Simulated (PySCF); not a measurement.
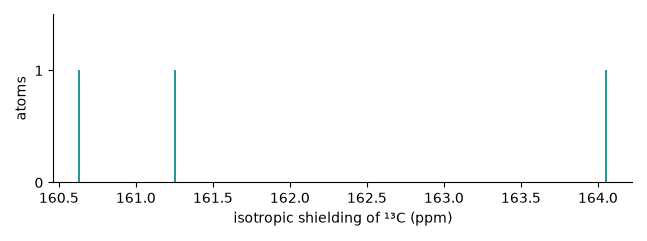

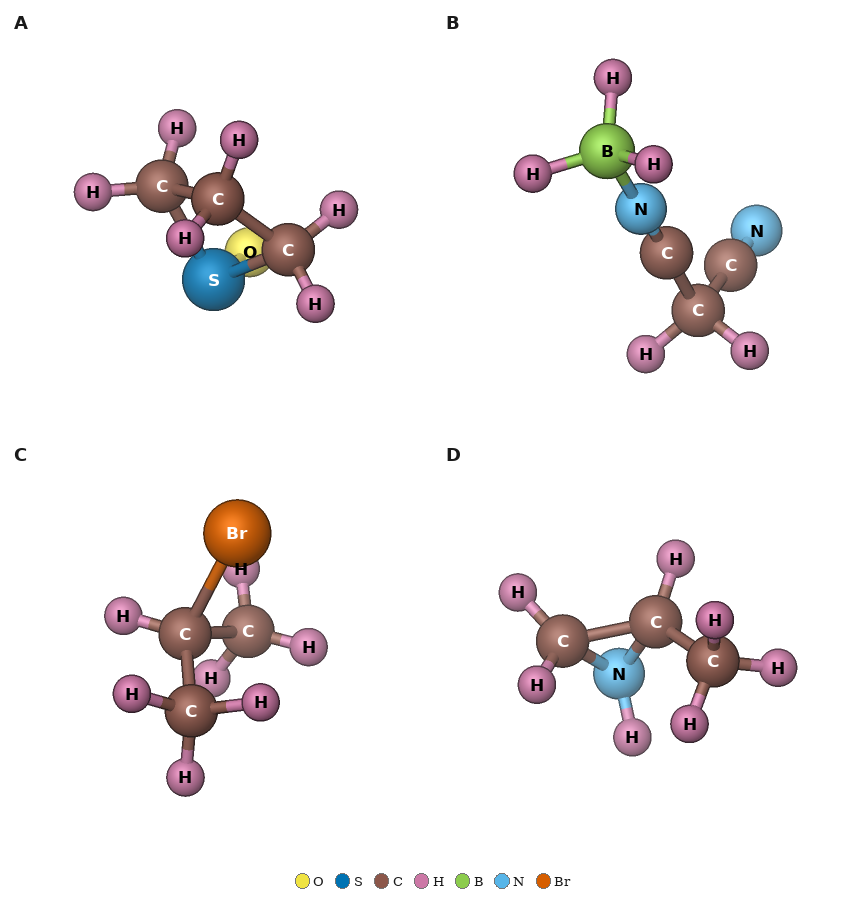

The sticks are computed shieldings of one of the molecules, for one fixed geometry (GFN2-xTB) with near-equal lines merged to their mean. Low shielding means a high chemical shift. Method: GIAO PBE0/pcSseg-1 NMR shielding, non-relativistic, gas phase (PySCF 2.14.0).

Question: Match the spectrum to a structure.

Answer: D, `C[C@@H]1CN1`. Its 3 C atoms give lines at 160.6, 161.3, 164.1 ppm.

Timing: 4 timed runs behind this (PBE0/pcSseg-1 NMR shielding; inputs of 11 atoms) took 5.8 to 8.1 s of wall time each, on one thread (processor not recorded).
